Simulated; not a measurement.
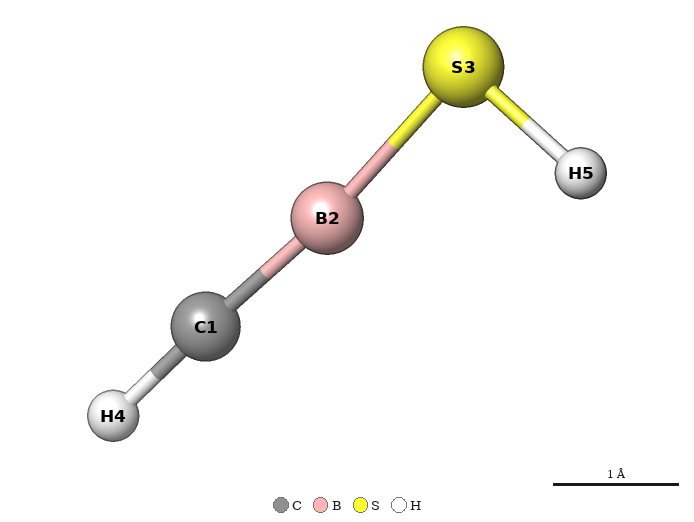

Orthographic view with a scale bar. The species has charge +1 and is a spin singlet. Computed geometry: PBE-D4/def2-SVP optimisation. No frequency run is at hand to confirm it as a minimum.

Write Cartesian coordinates in Å in the frame of the picture: x to the right, y up, z towards the viewer, origin at the mean of the atomic positions.

```xyz
5
CH2BS
C   -1.06  -0.69  -0.54
B   -0.09   0.18  -0.05
S    1.01   1.39   0.48
H   -1.80  -1.41  -0.92
H    1.95   0.54   1.02
```

The run behind this (5 atoms in its input) needed 16 s (wall time) on 2 threads of Intel Xeon. The host was shared, so the time is rough. The program was a development build.
